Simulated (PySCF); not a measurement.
**C₈H₁₁P: density, localisation and related maps**

```yaml
atoms:
  - { symbol: C, position_ang: [-2.0895, 1.3391, 0.4868] }
  - { symbol: P, position_ang: [-1.4334, 0.4757, -1.0209] }
  - { symbol: C, position_ang: [-2.2572, -1.1558, -0.7201] }
  - { symbol: C, position_ang: [0.2597, 0.1348, -0.3971] }
  - { symbol: C, position_ang: [1.0629, 1.2309, -0.0902] }
  - { symbol: C, position_ang: [2.3630, 1.0570, 0.3427] }
  - { symbol: C, position_ang: [2.8910, -0.2190, 0.4553] }
  - { symbol: C, position_ang: [2.1117, -1.3130, 0.1228] }
  - { symbol: C, position_ang: [0.8072, -1.1392, -0.3067] }
  - { symbol: H, position_ang: [-1.8720, 0.7697, 1.3894] }
  - { symbol: H, position_ang: [-1.6484, 2.3295, 0.5674] }
  - { symbol: H, position_ang: [-3.1669, 1.4504, 0.3760] }
  - { symbol: H, position_ang: [-1.9472, -1.8729, -1.4775] }
  - { symbol: H, position_ang: [-2.0320, -1.5401, 0.2740] }
  - { symbol: H, position_ang: [-3.3319, -1.0074, -0.8163] }
  - { symbol: H, position_ang: [0.6596, 2.2288, -0.1948] }
  - { symbol: H, position_ang: [2.9693, 1.9174, 0.5876] }
  - { symbol: H, position_ang: [3.9072, -0.3585, 0.7938] }
  - { symbol: H, position_ang: [2.5209, -2.3109, 0.1964] }
  - { symbol: H, position_ang: [0.2208, -2.0062, -0.5715] }
```

Geometry: GFN2-xTB.

Level of theory: PySCF, PBE0/pcSseg-1, SCF density, gas phase, non-relativistic.

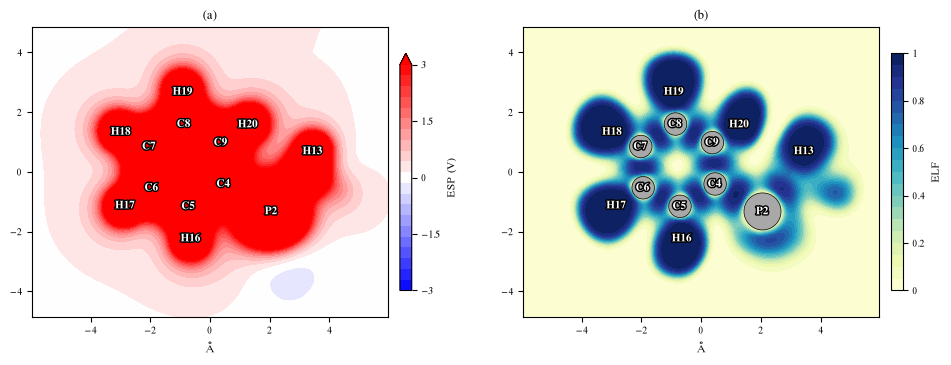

Figure 1. (a) electrostatic potential; (b) ELF on the plane of atoms C5, C6 and C7. Grey discs cover the atomic cores in the ELF map.

Read the bonding off the picture.

Atoms in the plane: P, C and H.
C–C (1.38 Å): the ELF peaks at about 0.95 between the atoms: a covalent bond.
C–P (1.84 Å): the ELF peaks at about 0.95 between the atoms: a covalent bond.
C–H (1.08 Å): the ELF climbs to about 1 towards the hydrogen, as it does in any bond to H; a covalent bond by its length.
The potential has no marked negative region in this plane.

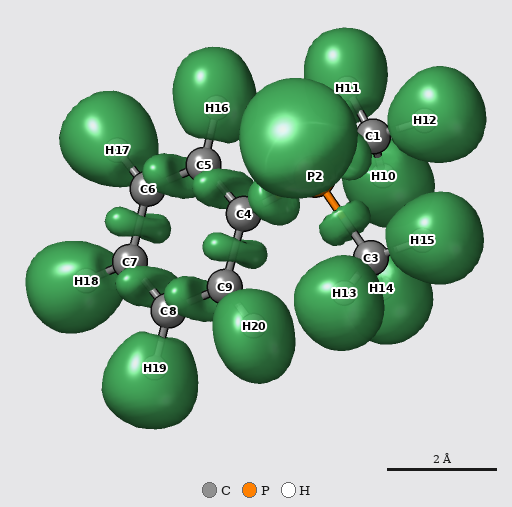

Figure 2. Isosurface of the ELF at 0.8 (green), seen at a tilt. Only the valence region is drawn (cores and ρ < 0.01 e/Å³ removed).

What do the ELF domains correspond to?

At this value the surface marks out six regions between bonded C–C atoms (shared pairs), three regions between bonded C–P atoms (shared pairs), eleven regions around hydrogen nuclei and one lobe on P, pointing away from the bonds (lone pairs).

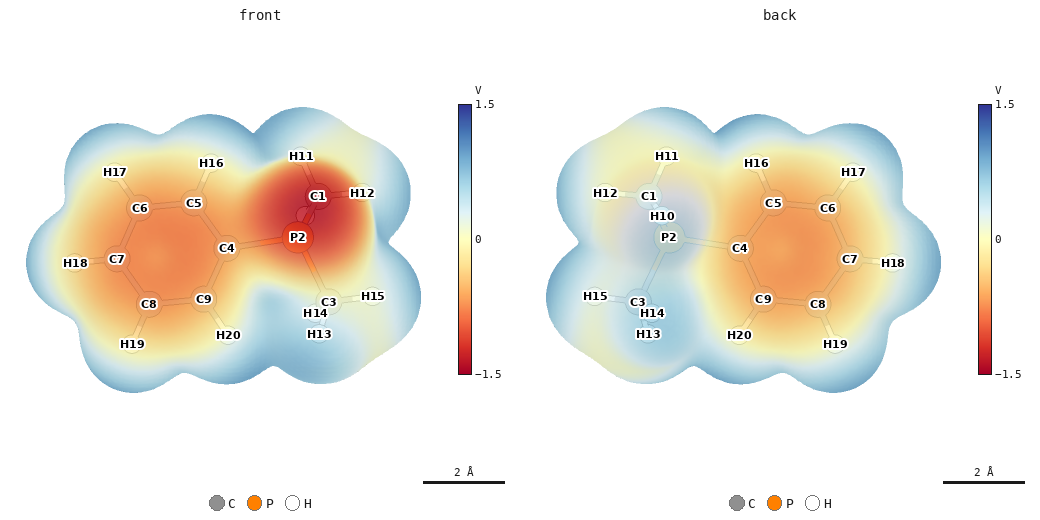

Figure 3. The molecular electrostatic potential painted on the density surface at 0.002 e/bohr³, seen from the front and from behind; red is negative and blue positive.

Where is the surface potential most negative and most positive?

The most negative region (about −1.3 V) lies over P2, the most positive (about +0.9 V) over the H atoms.

What dipole moment does the calculation give?

Its dipole moment is 1.26 D.

Cost: the PBE0/pcSseg-1 NMR shielding run behind this (20 atoms in its input) took 51 s of wall time on one thread (processor not recorded).
